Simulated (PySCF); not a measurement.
**C₄H₁₂OSi₂ (SMILES CO[C@H]1[SiH2][C@H](C)[SiH2]1): density, localisation and related maps**

Input

```
{"job": {"kind": "nmr", "xc": "PBE0", "basis": "pcSseg-1"}, "charge": 0, "multiplicity": 1}
C      3.083490    -0.239652     0.585416
O      2.022379     0.659405     0.449964
C      0.756396     0.086940     0.783151
Si    -0.639058     1.406566     0.580939
C     -1.336828     0.316926    -0.851728
C     -2.794243    -0.119986    -0.745940
Si    -0.001112    -1.047838    -0.592351
H      3.988931     0.287907     0.288191
H      2.943620    -1.122158    -0.053450
H      3.184535    -0.580407     1.625425
H      0.831469    -0.368365     1.780904
H     -1.535684     1.489445     1.738308
H     -0.154383     2.730968     0.208003
H     -1.210568     0.811339    -1.818324
H     -2.979680    -0.618414     0.202828
H     -3.461756     0.738074    -0.811942
H     -3.052014    -0.812599    -1.546424
H      0.863410    -1.287941    -1.748376
H     -0.518706    -2.320957    -0.082054
```

Launched as:

```sh
OMP_NUM_THREADS=1 python probes_run.py task.json out
```

Geometry: GFN2-xTB.

The calculation used PySCF, PBE0/pcSseg-1, SCF density, gas phase, non-relativistic.

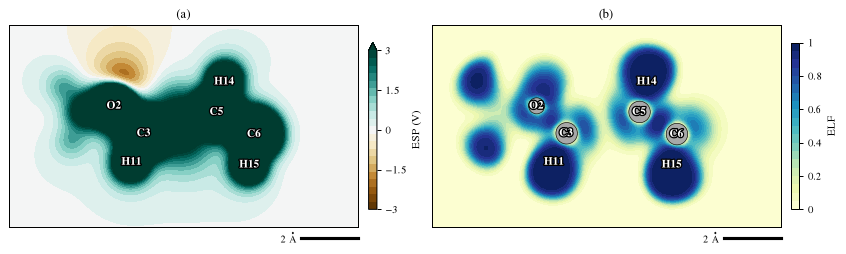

Figure 1. (a) electrostatic potential; (b) electron localisation function on the plane of atoms C6, C5 and H14. Grey discs cover the atomic cores in the ELF map.

> Describe what can be read from this map.

Atoms in the plane: O, C and H. C–C (1.53 Å): the ELF peaks at about 0.95 between the atoms (localised, covalent bonding). C–H (1.09 Å): the ELF climbs to about 1 towards the hydrogen, as it does in any bond to H; an ordinary covalent bond to hydrogen. The ELF also peaks beside O2, away from the bonds: lone-pair regions. In this plane, outside the dense part of the molecule, the potential is most negative (−1.9 V) near O2.

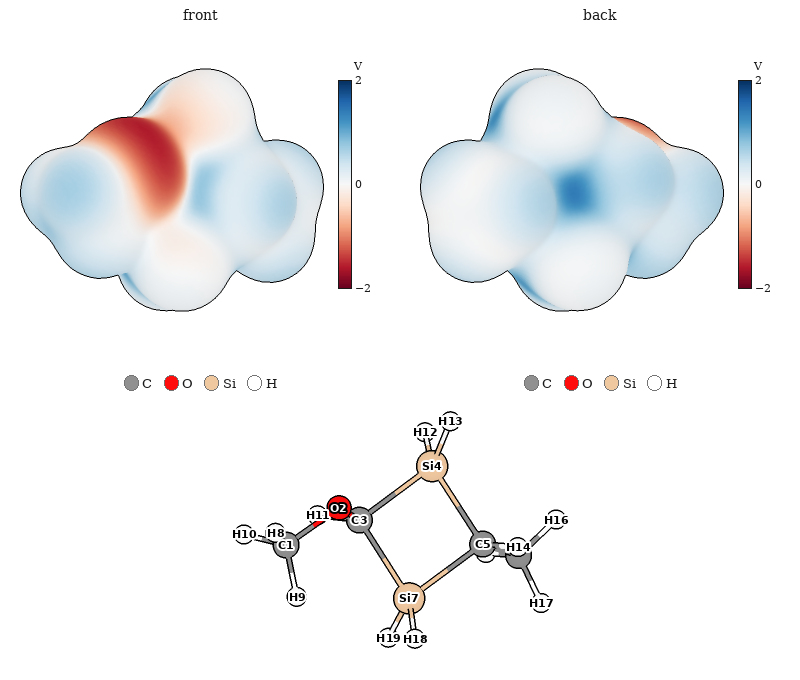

Figure 2. The molecular electrostatic potential painted on the density surface at 0.002 e/bohr³, seen from the front and from behind; red is negative and blue positive. The bare structure is drawn below in the same view.

> Which sites attract a positive test charge, and which a negative one?

A positive charge is drawn to the negative regions and a negative charge to the positive ones. The most negative region (about −1.5 V, or −35 kcal/mol for a unit charge) lies over O2, the most positive (about +1.2 V, or +28 kcal/mol for a unit charge) over Si4 and Si7. O2 is a likely acceptor of a hydrogen bond.

> How polar is the molecule by this calculation?

Its dipole moment is 0.88 D.

Run time: the PBE0/pcSseg-1 NMR shielding run behind this (19 atoms in its input) took 2 min (wall time) on one thread (processor not recorded).
